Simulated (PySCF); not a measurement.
## Run report: C₂H₇FSSi, geometry relaxation

System: C₂H₇FSSi, SMILES CS[SiH2]CF.
Method: PBE0-D3(BJ)/def2-SVP geometry optimisation, gas phase (PySCF 2.14.0).

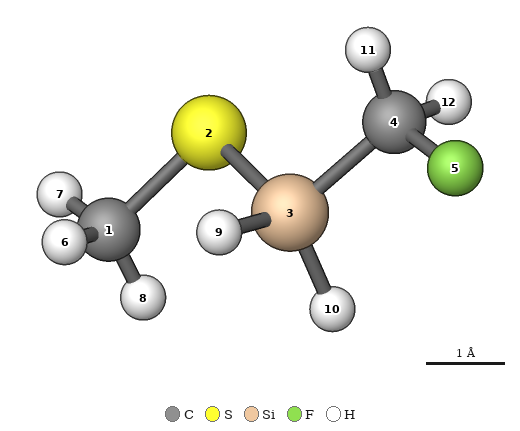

Fig. 1: The structure as given in the input (ball-and-stick view, seen at a tilt; atoms are numbered from 1 in the order of the input). Bond lengths as drawn: C–F 1.41 Å, C–H 1.05 to 1.11 Å, C–S 1.85 Å, C–Si 1.86 Å, H–Si 1.43 to 1.48 Å and S–Si 2.15 Å.

## Input
```
{"job": {"xc": "PBE0", "basis": "def2-SVP", "d3": "d3bj", "grid": 1, "shake": 0.01, "kind": "geom"}, "charge": 0, "multiplicity": 1}
C      2.432540     0.285530     0.076700
S      0.829090     1.102860     0.507240
Si    -0.528040    -0.487590     0.009810
C     -2.212160     0.210980     0.382160
F     -3.193440    -0.771380     0.129050
H      2.392520     0.027300    -0.975490
H      3.202530     1.041650     0.245760
H      2.585790    -0.551330     0.699150
H     -0.369090    -0.802040    -1.380700
H     -0.223750    -1.649450     0.867050
H     -2.511590     1.056700    -0.241110
H     -2.364710     0.508510     1.436070
```

The first line tells a small driver script what to run in PySCF; the rest is the geometry in Å.

Hardware: 1 CPU thread, shared host.

Launched with:
```bash
OMP_NUM_THREADS=1 python <driver script> task.json out
```

## What the program printed
```
step   0  E = -867.15245200  max force = 0.036262
step   1  E = -867.15854192  max force = 0.006734
step   2  E = -867.15892820  max force = 0.001606
step   3  E = -867.15898629  max force = 0.000601
step   4  E = -867.15901479  max force = 0.000844
step   5  E = -867.15902458  max force = 0.000604
step   6  E = -867.15902636  max force = 0.000313
optimisation converged
```

## Trajectory as extended XYZ (Å, eV, eV/Å), 7 frames, from step=0 to step=6
```
12
Properties=species:S:1:pos:R:3:forces:R:3 step=0 energy=-23596.42011
C     2.4325    0.2855    0.0767   -1.0619   1.6895  -0.5138
S     0.8291    1.1029    0.5072    0.2712  -0.0455   0.0424
Si   -0.5280   -0.4876    0.0098    0.6873   0.7198   0.9870
C    -2.2122    0.2110    0.3822   -1.8647  -0.5955   0.2604
F    -3.1934   -0.7714    0.1290    0.5313   0.0524   0.0333
H     2.3925    0.0273   -0.9755    0.2418  -0.2666  -0.4379
H     3.2025    1.0416    0.2458    0.1763   0.0481   0.0167
H     2.5858   -0.5513    0.6992    0.3592  -1.3786   0.9006
H    -0.3691   -0.8020   -1.3807   -0.0086  -0.4340  -1.1338
H    -0.2238   -1.6495    0.8670   -0.0793  -0.3753   0.0773
H    -2.5116    1.0567   -0.2411    0.3548   0.4765  -0.1773
H    -2.3647    0.5085    1.4361    0.3926   0.1093  -0.0549
12
Properties=species:S:1:pos:R:3:forces:R:3 step=1 energy=-23596.58582
C     2.2169    0.9099    0.2139    0.0524  -0.3463   0.2764
S     0.6121    1.6587    0.6400   -0.0504   0.0124  -0.0125
Si   -0.6606    0.0246    0.1056   -0.1527  -0.1599  -0.1653
C    -2.4636    0.5381    0.4092    0.2379  -0.0247  -0.0715
F    -3.2521   -0.5445    0.0716   -0.0655   0.0676   0.0347
H     2.2521    0.6167   -0.8436    0.0287   0.0108  -0.0436
H     2.9878    1.6677    0.4038    0.0029   0.0149  -0.0044
H     2.4183    0.0256    0.8543   -0.0136   0.2892  -0.2226
H    -0.5150   -0.3522   -1.3389    0.0609   0.0856   0.0650
H    -0.3928   -1.2091    0.9020    0.1008   0.0194   0.0801
H    -2.7316    1.4078   -0.2130   -0.1004   0.0208  -0.0022
H    -2.6244    0.8080    1.4646   -0.1009   0.0101   0.0658
12
Properties=species:S:1:pos:R:3:forces:R:3 step=2 energy=-23596.59634
C     2.2196    0.9093    0.2152   -0.0110  -0.0563   0.0526
S     0.6018    1.6441    0.6320    0.0391   0.0250  -0.0010
Si   -0.6671    0.0074    0.0979   -0.0592  -0.0826  -0.0401
C    -2.4666    0.5373    0.4091    0.0603  -0.0109  -0.0053
F    -3.2778   -0.5309    0.0824   -0.0510  -0.0319  -0.0087
H     2.2700    0.6242   -0.8451    0.0007   0.0152  -0.0081
H     2.9779    1.6783    0.4123   -0.0056   0.0160  -0.0043
H     2.4351    0.0331    0.8459   -0.0156   0.0428  -0.0276
H    -0.4996   -0.3558   -1.3436    0.0026   0.0225   0.0125
H    -0.3687   -1.2134    0.9079    0.0122   0.0254   0.0177
H    -2.7444    1.4076   -0.2103    0.0117   0.0184   0.0070
H    -2.6330    0.8102    1.4655    0.0158   0.0163   0.0053
12
Properties=species:S:1:pos:R:3:forces:R:3 step=3 energy=-23596.59792
C     2.2162    0.9136    0.2163   -0.0072   0.0309  -0.0168
S     0.5934    1.6381    0.6245   -0.0009   0.0192   0.0007
Si   -0.6694   -0.0062    0.0913   -0.0069  -0.0269  -0.0004
C    -2.4630    0.5332    0.4094   -0.0078  -0.0259  -0.0033
F    -3.2914   -0.5261    0.0905   -0.0063   0.0206   0.0067
H     2.2752    0.6341   -0.8453    0.0023   0.0059   0.0030
H     2.9662    1.6896    0.4192    0.0010   0.0002  -0.0023
H     2.4343    0.0397    0.8447    0.0026  -0.0264   0.0190
H    -0.4994   -0.3653   -1.3494   -0.0036  -0.0018  -0.0043
H    -0.3609   -1.2189    0.9091   -0.0009   0.0078   0.0014
H    -2.7353    1.4074   -0.2076    0.0129  -0.0007   0.0011
H    -2.6186    0.8121    1.4665    0.0149  -0.0028  -0.0049
12
Properties=species:S:1:pos:R:3:forces:R:3 step=4 energy=-23596.59869
C     2.2129    0.9218    0.2168   -0.0017   0.0434  -0.0263
S     0.5822    1.6338    0.6130   -0.0175  -0.0006  -0.0071
Si   -0.6714   -0.0216    0.0836    0.0286   0.0173   0.0161
C    -2.4588    0.5278    0.4111   -0.0414  -0.0216  -0.0031
F    -3.3064   -0.5191    0.1023    0.0123   0.0283   0.0086
H     2.2836    0.6468   -0.8452   -0.0005  -0.0026   0.0036
H     2.9549    1.7037    0.4270    0.0021  -0.0050   0.0033
H     2.4325    0.0483    0.8450    0.0065  -0.0300   0.0195
H    -0.5039   -0.3807   -1.3570   -0.0039  -0.0140  -0.0055
H    -0.3548   -1.2272    0.9080   -0.0022  -0.0060  -0.0064
H    -2.7240    1.4056   -0.2041    0.0090  -0.0025  -0.0025
H    -2.5997    0.8120    1.4688    0.0088  -0.0065  -0.0002
12
Properties=species:S:1:pos:R:3:forces:R:3 step=5 energy=-23596.59896
C     2.2107    0.9296    0.2159    0.0027   0.0197  -0.0111
S     0.5733    1.6321    0.6005   -0.0153  -0.0091  -0.0108
Si   -0.6722   -0.0323    0.0778    0.0257   0.0276   0.0149
C    -2.4560    0.5236    0.4139   -0.0310  -0.0101  -0.0010
F    -3.3170   -0.5137    0.1137    0.0127   0.0168   0.0046
H     2.2912    0.6562   -0.8458   -0.0013  -0.0037   0.0015
H     2.9472    1.7148    0.4329    0.0005  -0.0037   0.0038
H     2.4301    0.0559    0.8452    0.0033  -0.0106   0.0053
H    -0.5098   -0.3955   -1.3625   -0.0026  -0.0133  -0.0015
H    -0.3495   -1.2340    0.9053    0.0006  -0.0075  -0.0058
H    -2.7161    1.4037   -0.2001    0.0030  -0.0013  -0.0013
H    -2.5845    0.8109    1.4724    0.0017  -0.0048   0.0013
12
Properties=species:S:1:pos:R:3:forces:R:3 step=6 energy=-23596.59901
C     2.2096    0.9347    0.2138    0.0033  -0.0023   0.0026
S     0.5682    1.6329    0.5892   -0.0057  -0.0060  -0.0093
Si   -0.6723   -0.0370    0.0747    0.0084   0.0161   0.0066
C    -2.4549    0.5209    0.4175   -0.0066   0.0001   0.0006
F    -3.3218   -0.5119    0.1225    0.0047   0.0009  -0.0003
H     2.2968    0.6609   -0.8472   -0.0006  -0.0009  -0.0006
H     2.9434    1.7211    0.4356   -0.0006  -0.0005   0.0012
H     2.4276    0.0611    0.8446   -0.0004   0.0033  -0.0038
H    -0.5156   -0.4060   -1.3651   -0.0021  -0.0072   0.0014
H    -0.3445   -1.2368    0.9031    0.0028  -0.0028  -0.0009
H    -2.7135    1.4020   -0.1959   -0.0009   0.0008   0.0008
H    -2.5759    0.8094    1.4765   -0.0024  -0.0017   0.0016
```

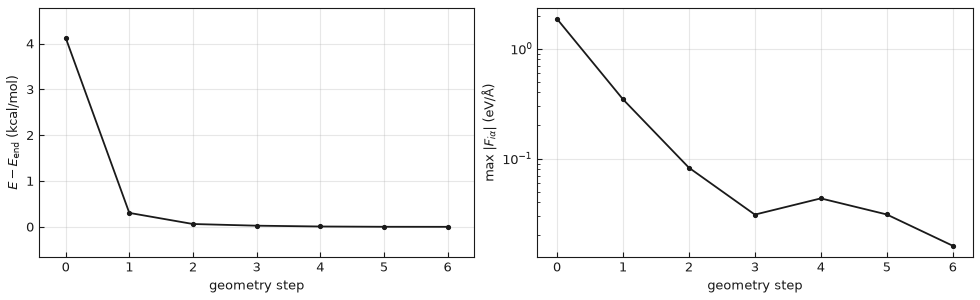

Fig. 2: Progress of the relaxation, step by step (steps are counted from 0).

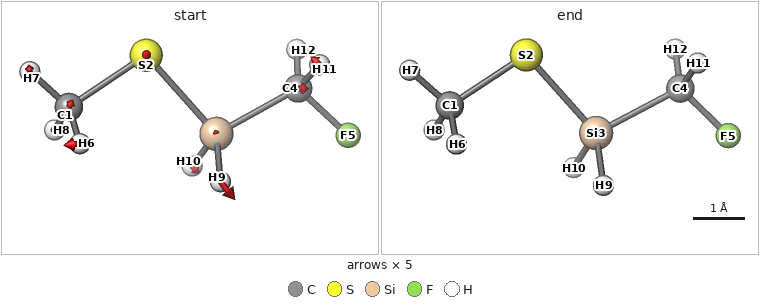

Fig. 3: Before (left) and after (right) the relaxation, at one scale (ball-and-stick view, seen at a tilt). The red arrows give the displacements, magnified 5 times. H9 moves most after the best rigid fit: 0.094 Å. By element the largest moves are H 0.094 Å, C 0.049 Å, S 0.034 Å, Si 0.018 Å, F 0.008 Å. Among the contacts that change: Si3–H9 1.434 → 1.495 Å, C1–H8 1.054 → 1.099 Å, Si3–C4 1.861 → 1.899 Å, C4–F5 1.411 → 1.380 Å. Among the angles that change: F5–C4–H11 104.2° → 109.3°, Si3–C4–H11 115.1° → 110.7°, F5–C4–H12 105.2° → 109.4°. The energy falls by 4.13 kcal/mol in 6 geometry steps. Largest force component: 1.9 eV/Å at the start, 0.016 eV/Å at the end. (Atoms are counted from 1 in the order of the input.)

## Results in brief

```json
{"quantity": "outcome", "value": "converged"}
{"quantity": "total energy", "value": "−867.159026 hartree"}
{"quantity": "dipole moment", "value": "1.80 D"}
{"quantity": "point group", "value": "Cs"}
{"quantity": "wall time", "value": "33 s"}
{"quantity": "peak memory", "value": "0.46 GiB"}
```

Hardware used: one thread of Arm Neoverse V1. The machine was shared with other jobs.
